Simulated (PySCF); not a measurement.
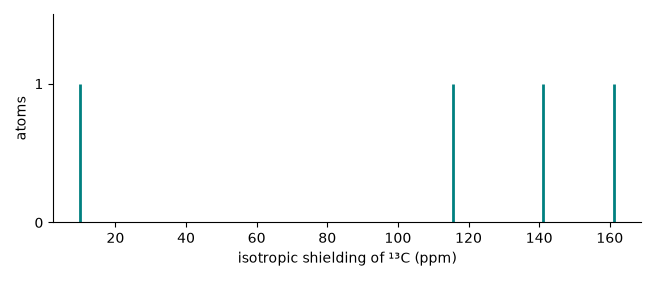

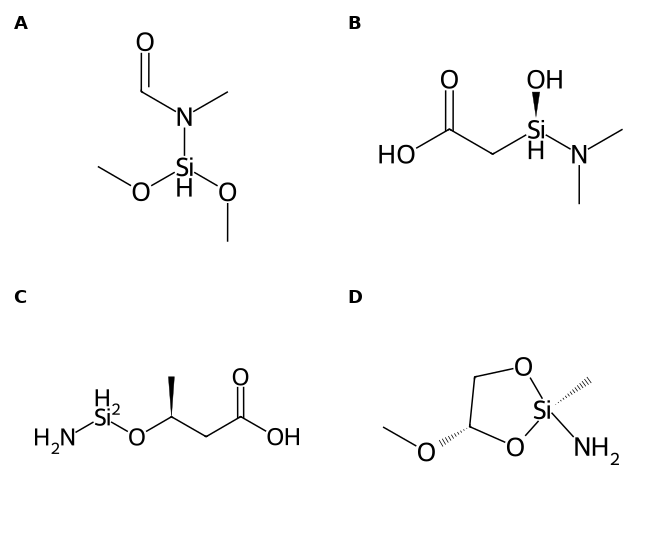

The sticks are computed shieldings of one of the molecules, for one fixed geometry (GFN2-xTB) with near-equal lines merged to their mean. Low shielding means a high chemical shift. Method: GIAO PBE0/pcSseg-1 NMR shielding, non-relativistic, gas phase (PySCF 2.14.0).

Which molecule gives this pattern?

C, `C[C@@H](CC(=O)O)O[SiH2]N`. Its 4 C atoms give lines at 9.9, 115.5, 141.2, 161.3 ppm.

The geometry is semi-empirical. Around Si such bond lengths and angles can be off by a tenth of an ångström or more and by several degrees, and values that hang on the shape move with them.

Timing: 4 timed runs behind this (PBE0/pcSseg-1 NMR shielding; inputs of 20 atoms) took 46 to 47 s of wall time each, on one thread of Arm Neoverse V1. The hosts were shared with other jobs, which can slow a run.
